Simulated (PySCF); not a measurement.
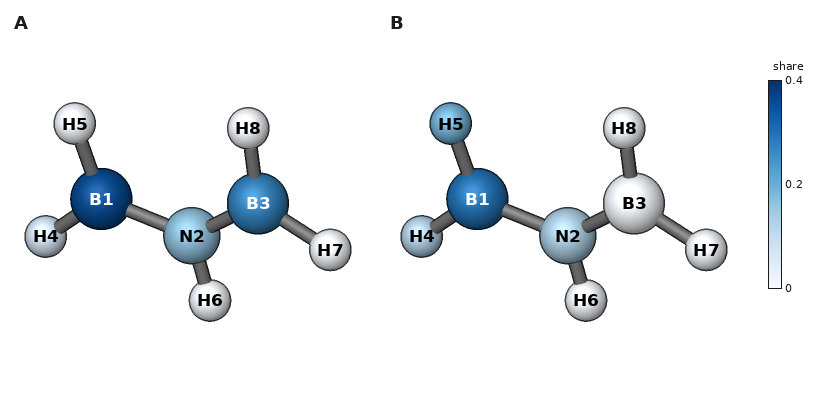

Each panel colours the atoms by their Löwdin share in one orbital (up to four of the largest shares; other atoms are shown as zero). Geometry: a frame of a GFN2-xTB molecular-dynamics simulation, not a minimum. Computed with PBE0/def2-SVPD (PySCF 2.14.0).

Question: The panels show the HOMO, LUMO, in some order. Which is which?

Answer: A: LUMO, −1.45 eV; B1 0.36, B3 0.27, N2 0.17, H4 0.07
B: HOMO, −9.16 eV; B1 0.30, H5 0.19, N2 0.13, H4 0.12

Time and hardware: the TDDFT PBE0/def2-SVPD run behind this (8 atoms in its input) took 2.6 s on one thread of Arm Neoverse V1, with a peak memory of 0.44 GiB. The host was shared, so the time is rough.
